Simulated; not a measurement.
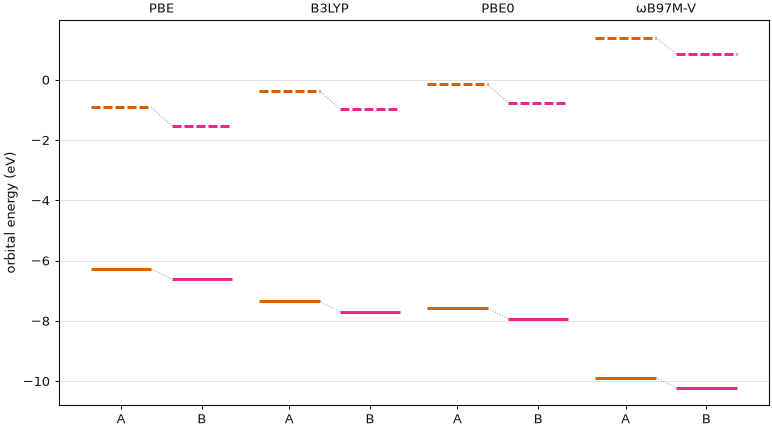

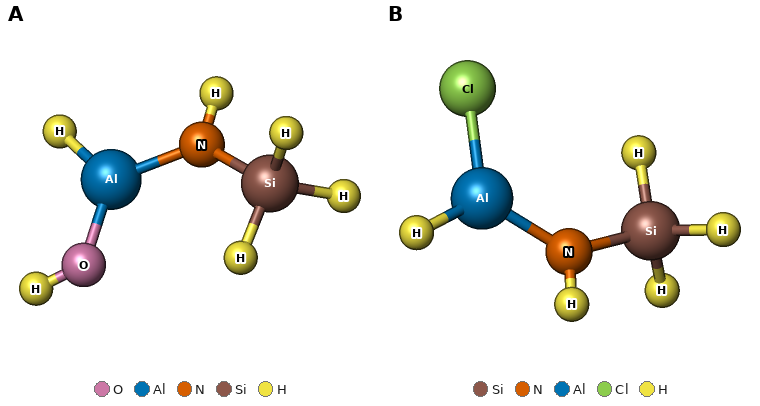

One change: A, AlSiNH₆O (SMILES [OH][AlH][NH][SiH3]), becomes B, AlSiNH₅Cl (SMILES [SiH3][NH][AlH][Cl]). OH on Al is replaced by Cl. HOMO (solid) and LUMO (dashed) computed in def2-TZVPP at PBE0-D4/def2-TZVP geometries, both minima by their frequencies, gas phase. Empty levels above zero depend strongly on the basis.

Q: What does the change do to HOMO and LUMO?

A: PBE: the HOMO falls by 0.35 eV, the LUMO falls by 0.61 eV, and the separation goes from 5.36 to 5.09 eV. B3LYP: the HOMO falls by 0.33 eV, the LUMO falls by 0.58 eV, and the separation goes from 6.99 to 6.74 eV. PBE0: the HOMO falls by 0.33 eV, the LUMO falls by 0.61 eV, and the separation goes from 7.44 to 7.17 eV. ωB97M-V: the HOMO falls by 0.32 eV, the LUMO falls by 0.54 eV, and the separation goes from 11.29 to 11.07 eV.

Q: Do the functionals agree on the effect?

A: They agree on the direction for both levels; the HOMO shift lies between −0.35 and −0.32 eV and the LUMO shift between −0.61 and −0.54 eV, while the separations themselves differ by up to 6.0 eV between functionals.

Caveats: one conformer of each flexible molecule.
